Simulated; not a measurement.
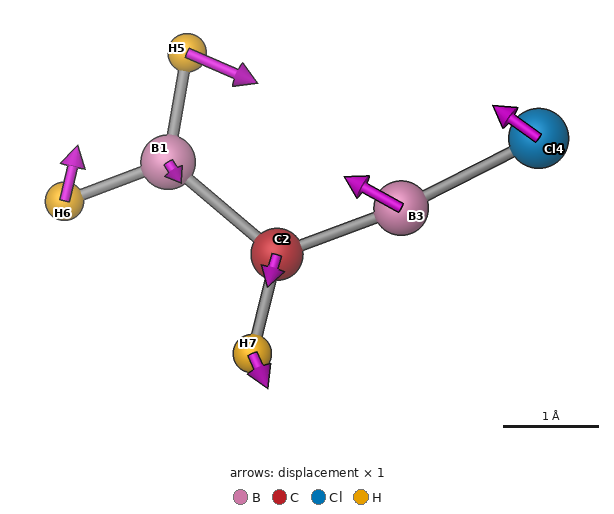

A relaxation of CH3B2Cl. The starting structure is drawn; purple arrows show the displacements, at their true length. The two geometries are superimposed by the best rigid fit.

Style: ball-and-stick. Shown face on.

All numbers below come from RKS PBE0-D4/def2-TZVP.

Input file:
```yaml
crystal:
  periodic: [false, false, false]
  atoms:
    - {symbol: B, position_ang: [-0.215260, 1.012510, -0.482460]}
    - {symbol: C, position_ang: [0.166010, 0.014240, 0.602370]}
    - {symbol: B, position_ang: [0.193670, -1.354100, 0.308130]}
    - {symbol: Cl, position_ang: [0.177590, -2.898430, -0.205940]}
    - {symbol: H, position_ang: [-0.486080, 0.647080, -1.563240]}
    - {symbol: H, position_ang: [-0.238920, 2.155330, -0.231420]}
    - {symbol: H, position_ang: [0.402990, 0.423370, 1.572550]}
basis:
  gaussian: {orbitals: def2-TZVP}
hamiltonian: {xc: pbe0, dispersion: d4}
relax: {f_tol: 0.005, max_steps: 200}
```

Launched with:
```bash
dft run in.yaml --threads 2 --pin off --events-out ev --progress --plain --max-ram 4352MiB
```

### Describe the change and its energy.

The energy falls by 0.852 eV in 15 accepted moves (16 points after the start). The largest force component goes from 2 to 0.0016 eV/Å. The line search rejected the trial step at point 8 of the run, counted from 0. H5 moves most after the best rigid fit: 0.83 Å. Largest moves by element: H 0.83 Å, B 0.71 Å, Cl 0.62 Å, C 0.37 Å. Near-neighbour distances that change, for instance: B3–H5 2.823 → 1.335 Å, B1–B3 2.528 → 1.714 Å, B1–H5 1.173 → 1.330 Å, B3–Cl4 1.628 → 1.740 Å. New bonds form, among them: B3–H5 (2.82 → 1.33 Å). Bond angles that change, for instance: B1–C2–B3 119.7° → 73.5°, C2–B1–H6 119.5° → 150.7°, B1–C2–H7 116.5° → 141.8°. Cost: 35 s on 2 threads of Intel Xeon Platinum 8488C (shared host).
